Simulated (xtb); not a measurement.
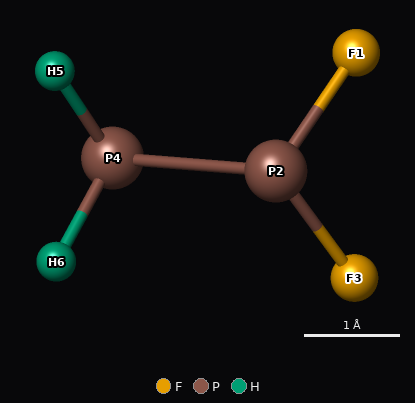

**Figure 1.** The structure as given in the input (ball-and-stick view, seen on its broad side; atoms are numbered from 1 in the order of the input). Bond lengths as drawn: F–P 1.62 Å, H–P 1.40 Å and P–P 2.19 Å.

## Single-point calculation of P2H2F2

The run: single-point calculation of P2H2F2, SMILES FP(F)P. Method and program: GFN2-xTB (xtb 6.7.1).

The geometry comes from this level: GFN2-xTB.

The input (mol.xyz)
```
6
F2H2P2
F      1.61317    -1.19169     0.17829
P      0.20805    -0.64266     0.77341
F     -0.66601    -1.87996     0.19394
P     -0.23821     0.79239    -0.82416
H      0.50262     1.76941    -0.15216
H     -1.41962     1.15251    -0.16932
```

File detailed.inp
```
$scc
   maxiterations=40
$end
```

Hardware: 1 thread of Intel Xeon @ 2.50GHz (Skylake/Cascade Lake), 189 GiB of memory available, shared host.

Run as:
```bash
xtb -u 0 --input detailed.inp --gfn 2 -- mol.xyz > mol.out 2> xtb.err
```

Output
```
* xtb version 6.7.1
   ID    Z sym.   atoms
    1    9 F      1, 3
    2   15 P      2, 4
    3    1 H      5, 6

           -------------------------------------------------
          |                Calculation Setup                |
           -------------------------------------------------

          program call               : xtb -u 0 --input detailed.inp --gfn 2 -- mol.xyz
          coordinate file            : mol.xyz
          omp threads                :                     1

           -------------------------------------------------
          |                 G F N 2 - x T B                 |
           -------------------------------------------------

      * Hamiltonian:
        H0-scaling (s, p, d)           1.850000    2.230000    2.230000
        zeta-weighting                 0.500000
      * Dispersion:
        s8                             2.700000
        a1                             0.520000
        a2                             5.000000
        s9                             5.000000
      * Repulsion:
        kExp                           1.500000    1.000000
        rExp                           1.000000
      * Coulomb:
        alpha                          2.000000
        third order                    shell-resolved
        anisotropic                    true
        a3                             3.000000
        a5                             4.000000
        cn-shift                       1.200000
        cn-exp                         4.000000
        max-rad                        5.000000

          ...................................................
          :                      SETUP                      :
          :.................................................:
          :  # basis functions                  30          :
          :  # atomic orbitals                  28          :
          :  # shells                           12          :
          :  # electrons                        26          :
          :  max. iterations                    40          :
          :  Hamiltonian                  GFN2-xTB          :
          :  restarted?                      false          :
          :  GBSA solvation                  false          :
          :  PC potential                    false          :
          :  electronic temp.          300.0000000     K    :
          :  accuracy                    1.0000000          :
          :  -> integral cutoff          0.2500000E+02      :
          :  -> integral neglect         0.1000000E-07      :
          :  -> SCF convergence          0.1000000E-05 Eh   :
          :  -> wf. convergence          0.1000000E-03 e    :
          :  Broyden damping             0.4000000          :
          :  net charge                          0          :
          :  unpaired electrons                  0          :
          ...................................................

 iter      E             dE          RMSdq      gap      omega  full diag
   1    -15.6133076 -0.156133E+02  0.899E+00    4.48       0.0  T
   2    -15.6391487 -0.258411E-01  0.516E+00    4.60       1.0  T
   3    -15.6426238 -0.347507E-02  0.174E+00    4.63       1.0  T
   4    -15.6430484 -0.424556E-03  0.548E-01    4.63       1.0  T
   5    -15.6430809 -0.325557E-04  0.309E-01    4.63       1.0  T
   6    -15.6430890 -0.804959E-05  0.150E-01    4.63       1.0  T
   7    -15.6430900 -0.103024E-05  0.431E-02    4.63       1.0  T
   8    -15.6430903 -0.289026E-06  0.872E-03    4.63       4.7  T
   9    -15.6430903 -0.422105E-07  0.406E-03    4.63      10.1  T
  10    -15.6430903 -0.566207E-08  0.176E-03    4.63      23.2  T
  11    -15.6430903 -0.145208E-08  0.434E-04    4.63      94.1  T
  12    -15.6430903 -0.105333E-09  0.101E-04    4.63     403.5  T

   *** convergence criteria satisfied after 12 iterations ***

         #    Occupation            Energy/Eh            Energy/eV
      -------------------------------------------------------------
         1        2.0000           -0.8458267             -23.0161
       ...           ...                  ...                  ...
         7        2.0000           -0.5492594             -14.9461
         8        2.0000           -0.5274802             -14.3535
         9        2.0000           -0.5169049             -14.0657
        10        2.0000           -0.5055017             -13.7554
        11        2.0000           -0.4901695             -13.3382
        12        2.0000           -0.4604075             -12.5283
        13        2.0000           -0.4112943             -11.1919 (HOMO)
        14                         -0.2411323              -6.5615 (LUMO)
        15                         -0.2346594              -6.3854
        16                         -0.2153665              -5.8604
        17                         -0.1451110              -3.9487
        18                         -0.0495620              -1.3486
       ...                                ...                  ...
        28                          0.9799537              26.6659
      -------------------------------------------------------------
                  HL-Gap            0.1701621 Eh            4.6303 eV
             Fermi-level           -0.3262133 Eh           -8.8767 eV

 SCC (total)                   0 d,  0 h,  0 min,  0.010 sec
 SCC setup                      ...        0 min,  0.000 sec (  1.600%)
 Dispersion                     ...        0 min,  0.000 sec (  0.501%)
 classical contributions        ...        0 min,  0.000 sec (  0.255%)
 integral evaluation            ...        0 min,  0.002 sec ( 19.818%)
 iterations                     ...        0 min,  0.005 sec ( 47.964%)
 molecular gradient             ...        0 min,  0.003 sec ( 27.415%)
 printout                       ...        0 min,  0.000 sec (  2.129%)

         :::::::::::::::::::::::::::::::::::::::::::::::::::::
         ::                     SUMMARY                     ::
         :::::::::::::::::::::::::::::::::::::::::::::::::::::
         :: total energy             -15.607249041655 Eh    ::
         :: gradient norm              0.000850174289 Eh/a0 ::
         :: HOMO-LUMO gap              4.630345938497 eV    ::
         ::.................................................::
         :: SCC energy               -15.643089905768 Eh    ::
         :: -> isotropic ES            0.027602415518 Eh    ::
         :: -> anisotropic ES         -0.000938148687 Eh    ::
         :: -> anisotropic XC          0.000653526621 Eh    ::
         :: -> dispersion             -0.003589516849 Eh    ::
         :: repulsion energy           0.035840864114 Eh    ::
         :: add. restraining           0.000000000000 Eh    ::
         :: total charge               0.000000000000 e     ::
         :::::::::::::::::::::::::::::::::::::::::::::::::::::

           -------------------------------------------------
          |                Property Printout                |
           -------------------------------------------------

    * Orbital Energies and Occupations

         #    Occupation            Energy/Eh            Energy/eV
      -------------------------------------------------------------
         1        2.0000           -0.8458267             -23.0161
         2        2.0000           -0.8365251             -22.7630
         3        2.0000           -0.6925894             -18.8463
         4        2.0000           -0.6326282             -17.2147
         5        2.0000           -0.5672689             -15.4362
         6        2.0000           -0.5510461             -14.9947
         7        2.0000           -0.5492594             -14.9461
         8        2.0000           -0.5274802             -14.3535
         9        2.0000           -0.5169049             -14.0657
        10        2.0000           -0.5055017             -13.7554
        11        2.0000           -0.4901695             -13.3382
        12        2.0000           -0.4604075             -12.5283
        13        2.0000           -0.4112943             -11.1919 (HOMO)
        14                         -0.2411323              -6.5615 (LUMO)
        15                         -0.2346594              -6.3854
        16                         -0.2153665              -5.8604
        17                         -0.1451110              -3.9487
        18                         -0.0495620              -1.3486
        19                         -0.0090266              -0.2456
        20                         -0.0007429              -0.0202
        21                          0.0929930               2.5305
        22                          0.1417797               3.8580
        23                          0.1994626               5.4277
        24                          0.2000467               5.4435
       ...                                ...                  ...
        28                          0.9799537              26.6659
      -------------------------------------------------------------
                  HL-Gap            0.1701621 Eh            4.6303 eV
             Fermi-level           -0.3262133 Eh           -8.8767 eV

     #   Z          covCN         q      C6AA      α(0)
     1   9 F        0.743    -0.194    11.183     3.949
     2  15 P        2.457     0.302   155.334    22.935
     3   9 F        0.743    -0.195    11.185     3.950
     4  15 P        2.937     0.009   159.888    22.718
     5   1 H        0.977     0.039     2.454     2.448
     6   1 H        0.977     0.040     2.446     2.444

 Mol. C6AA /au·bohr⁶  :       1188.965246
 Mol. C8AA /au·bohr⁸  :      49902.884495
 Mol. α(0) /au        :         58.444933

Wiberg/Mayer (AO) data.
largest (>0.10) Wiberg bond orders for each atom

 ---------------------------------------------------------------------------
     #   Z sym  total        # sym  WBO       # sym  WBO       # sym  WBO
 ---------------------------------------------------------------------------
     1   9 F    1.285 --     2 P    1.207
     2  15 P    3.748 --     4 P    1.261     1 F    1.207     3 F    1.207
     3   9 F    1.284 --     2 P    1.207
     4  15 P    3.236 --     2 P    1.261     5 H    0.953     6 H    0.953
     5   1 H    0.998 --     4 P    0.953
     6   1 H    0.998 --     4 P    0.953
 ---------------------------------------------------------------------------

Topologies differ in total number of bonds
Writing topology from bond orders to xtbtopo.mol

molecular dipole:
                 x           y           z       tot (Debye)
 q only:       -0.302       0.993       0.266
   full:       -0.342       1.108       0.311       3.051
molecular quadrupole (traceless):
                xx          xy          yy          xz          yz          zz
 q only:       -0.881       0.310      -1.793       0.139      -0.330       2.674
  q+dip:       -0.719       0.147      -1.171      -0.062       0.359       1.890
   full:        0.433       0.323      -0.524      -0.066       0.370       0.091

           -------------------------------------------------
          | TOTAL ENERGY              -15.607249041655 Eh   |
          | GRADIENT NORM               0.000850174289 Eh/α |
          | HOMO-LUMO GAP               4.630345938497 eV   |
           -------------------------------------------------

------------------------------------------------------------------------
------------------------------------------------------------------------
 total:
 *  cpu-time:     0 d,  0 h,  0 min,  0.036 sec
 * ratio c/w:     1.000 speedup
 SCF:
 *  cpu-time:     0 d,  0 h,  0 min,  0.010 sec
 * ratio c/w:     1.000 speedup
```

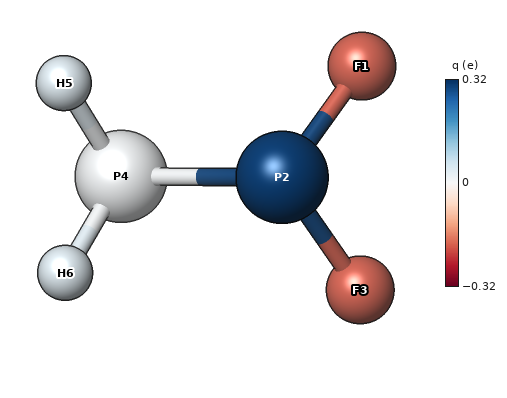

**Figure 2.** Mulliken charges, as the colour of each atom (ball-and-stick view, seen on its broad side; atoms are numbered from 1 in the order of the input). By element: F −0.19, P +0.01 to +0.30 and H +0.04 e.

Key numbers

- outcome: converged
- electrons treated: 26
- total energy: −15.607249 hartree
- dispersion energy: −0.003590 hartree
- basis functions: 30
- HOMO: −11.19 eV
- LUMO: −6.56 eV
- dipole moment: 3.05 D
- peak memory: 0.071 GiB

Settings noted for this run: method = gfn2-xtb; task = energy; x = {"max_iter": 40}.
